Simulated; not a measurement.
Geometry relaxation of InH3

- system: InH3
- method: r2SCAN/def2-SVP, RKS, core potentials def2-SVP

Figures and captions count atoms from 1; the log counts them from 0 in places.

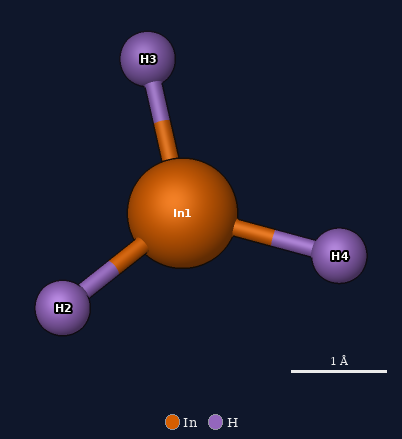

Fig. 1: The starting structure (ball-and-stick view, seen at a tilt; atoms are numbered from 1 in the order of the input). Sticks mark near contacts.

**Summary**

```csv
quantity,value
outcome,converged
total energy,−191.946160 hartree
basis functions,41
largest force,0.009 eV/Å
SCF solution under orbital rotations,stable
dipole moment,0.01 D
hardware,"1 thread of Arm Neoverse V2, 24 GiB of memory available, shared host"
wall time,4.8 s
peak memory,0.096 GiB
```

**Input**
```yaml
crystal:
  periodic: [false, false, false]
  atoms:
    - {symbol: In, position_ang: [0.822000, -0.099900, 1.362800]}
    - {symbol: H, position_ang: [0.023300, 1.240800, 2.111900]}
    - {symbol: H, position_ang: [2.376100, 0.140700, 0.638900]}
    - {symbol: H, position_ang: [0.307400, -1.708800, 1.741800]}
basis:
  gaussian:
    orbitals: def2-SVP
hamiltonian:
  xc: {name: r2SCAN}
relax: {}
```

Command:
```bash
dft run in.yaml --threads 1 --pin off --max-ram 3480MiB --events-out events.jsonl --progress --plain --runs-dir runs
```

**Log**
```
The last accepted step is kept in runs//last_step.txt (removed where the run ends without a failure and the disk answers)
Functional definition: r2SCAN
  name "r2SCAN"
  parameter k0 = 0.174
  parameter k1 = 0.065
  parameter a1 = 4.9479
  exchange = r2scan_x(k0 = k0, k1 = k1, a1 = a1)
  correlation = r2scan_c
490 factors; their error is unknown
mean field evaluation 1: about -5222.3815 eV, gradient 1.4e1 eV
mean field evaluation 2: about -5222.7339 eV, gradient 1.1e1 eV
mean field evaluation 4: about -5223.0729 eV, gradient 1.3e-1 eV
mean field evaluation 8: about -5223.0683 eV, gradient 6.4e-2 eV
mean field -5223.06835528 eV, -191.9442217336 hartree, gradient 1.5e-5 eV, S^2 0.000000; 0 other end points of the search recorded, 0 dependent functions left out
the calculation of the forces begins
reference -5223.06836916 eV, -191.9442222439 hartree; 12, 12 occupied and 29, 29 virtual orbitals, 490 factors
relax step   1: F+E_penalty+E_count = -5223.06835528 eV  Δ(F+E_penalty+E_count) = +0.000e0 eV  max|allowed force component| = 5.707e-1 eV/Å  Δτ_max = 0.0000 Å  (21 SCF iters, accepted)
these checks for a lower state are left out or cut short: starts, cluster_reference, orbital_swaps, neighbouring_geometries, increment
490 factors; their error is unknown
mean field evaluation 16: about -5223.0996 eV, gradient 2.0e-2 eV
mean field -5223.09563595 eV, -191.9452242799 hartree, gradient 7.7e-6 eV, S^2 0.000000; 0 other end points of the search recorded, 0 dependent functions left out
the calculation of the forces begins
reference -5223.09564981 eV, -191.9452247891 hartree; 12, 12 occupied and 29, 29 virtual orbitals, 490 factors
relax step   2: F+E_penalty+E_count = -5223.09563595 eV  Δ(F+E_penalty+E_count) = -2.728e-2 eV  max|allowed force component| = 3.725e-1 eV/Å  Δτ_max = 0.1908 Å  (22 SCF iters, accepted)
these checks for a lower state are left out or cut short: starts, cluster_reference, orbital_swaps, neighbouring_geometries, increment
490 factors; their error is unknown
mean field -5223.12109621 eV, -191.9461599270 hartree, gradient 2.2e-5 eV, S^2 0.000000; 0 other end points of the search recorded, 0 dependent functions left out
the calculation of the forces begins
reference -5223.12111011 eV, -191.9461604379 hartree; 12, 12 occupied and 29, 29 virtual orbitals, 490 factors
relax step   3: F+E_penalty+E_count = -5223.12109621 eV  Δ(F+E_penalty+E_count) = -2.546e-2 eV  max|allowed force component| = 7.367e-3 eV/Å  Δτ_max = 0.0715 Å  (23 SCF iters, accepted)
490 factors; their error is unknown
mean field evaluation 32: about -5222.8231 eV, gradient 1.0e1 eV
```

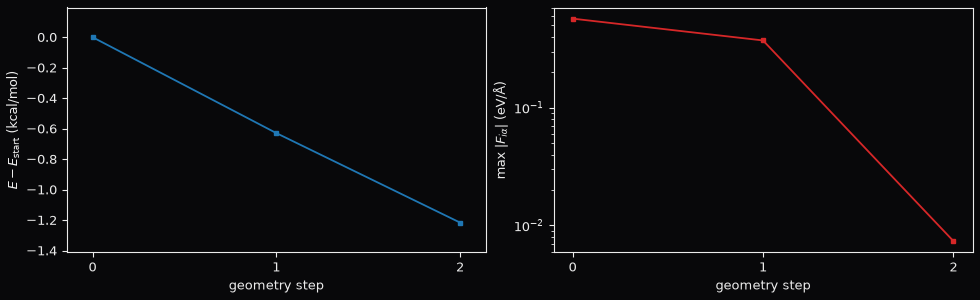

Fig. 2: Progress of the relaxation, step by step (the first geometry is step 0 here and step 1 in the log).

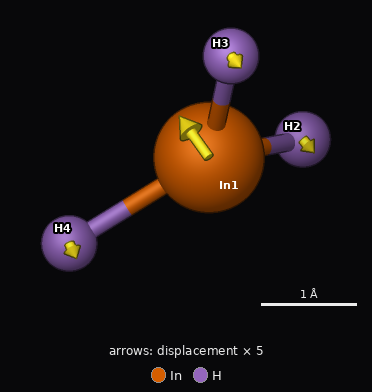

Fig. 3: The starting structure with the displacements as yellow arrows, magnified 5 times (ball-and-stick view, seen at an oblique angle). The two geometries are laid on each other by the best rigid fit. Over 2 geometry steps the energy falls by 1.22 kcal/mol. Largest force component: 0.57 eV/Å at the start, 0.0074 eV/Å at the end. The atom that moves furthest after the best rigid fit is In1 (0.12 Å). Largest moves by element: In 0.12 Å, H 0.04 Å. (Atoms are counted from 1 in the order of the input.)

```
mean field -5223.12109621 eV, -191.9461599270 hartree, gradient 2.2e-5 eV, S^2 0.000000; 1 other end points of the search recorded, 0 dependent functions left out
the calculation of the forces begins
reference -5223.12111011 eV, -191.9461604379 hartree; 12, 12 occupied and 29, 29 virtual orbitals, 490 factors
Total energy: -5223.12111011 eV, -191.9461604379 hartree
Atom 0 at     0.882956    -0.106880     1.465136 Å, force    -0.004255     0.000367    -0.007367 eV/Å
Atom 1 at    -0.000492     1.248253     2.080200 Å, force     0.003248    -0.002935     0.001177 eV/Å
Atom 2 at     2.361564     0.143947     0.601419 Å, force    -0.001702    -0.000690     0.004271 eV/Å
Atom 3 at     0.284772    -1.712520     1.708644 Å, force     0.002710     0.003258     0.001919 eV/Å
Dipole moment:     0.000710    -0.000071     0.001214 e Å
```

**Trajectory as extended XYZ (Å, eV, eV/Å), 3 frames, from step=1 to step=3**
```
4
Properties=species:S:1:pos:R:3:forces:R:3 step=1 energy=-5223.06836
In    0.8220   -0.0999    1.3628    0.3409  -0.0399   0.5707
H     0.0233    1.2408    2.1119   -0.1273   0.0342  -0.1806
H     2.3761    0.1407    0.6389   -0.0912   0.0166  -0.2034
H     0.3074   -1.7088    1.7418   -0.1223  -0.0109  -0.1868
4
Properties=species:S:1:pos:R:3:forces:R:3 step=2 energy=-5223.09564
In    0.9194   -0.1111    1.5265   -0.2216   0.0258  -0.3725
H    -0.0206    1.2618    2.0653    0.1751  -0.1640   0.0534
H     2.3627    0.1476    0.5732   -0.0957  -0.0372   0.2230
H     0.2673   -1.7255    1.6904    0.1422   0.1754   0.0961
4
Properties=species:S:1:pos:R:3:forces:R:3 step=3 energy=-5223.12110
In    0.8830   -0.1069    1.4651   -0.0043   0.0004  -0.0074
H    -0.0005    1.2483    2.0802    0.0032  -0.0029   0.0012
H     2.3616    0.1439    0.6014   -0.0017  -0.0007   0.0043
H     0.2848   -1.7125    1.7086    0.0027   0.0033   0.0019
```

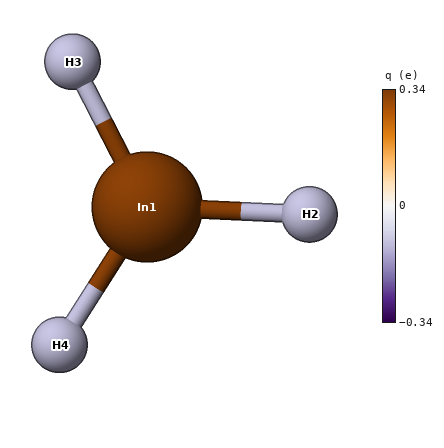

Fig. 4: Mulliken charges, as the colour of each atom (ball-and-stick view, seen on its broad side; atoms are numbered from 1 in the order of the input). By element: In +0.33 and H −0.11 e.
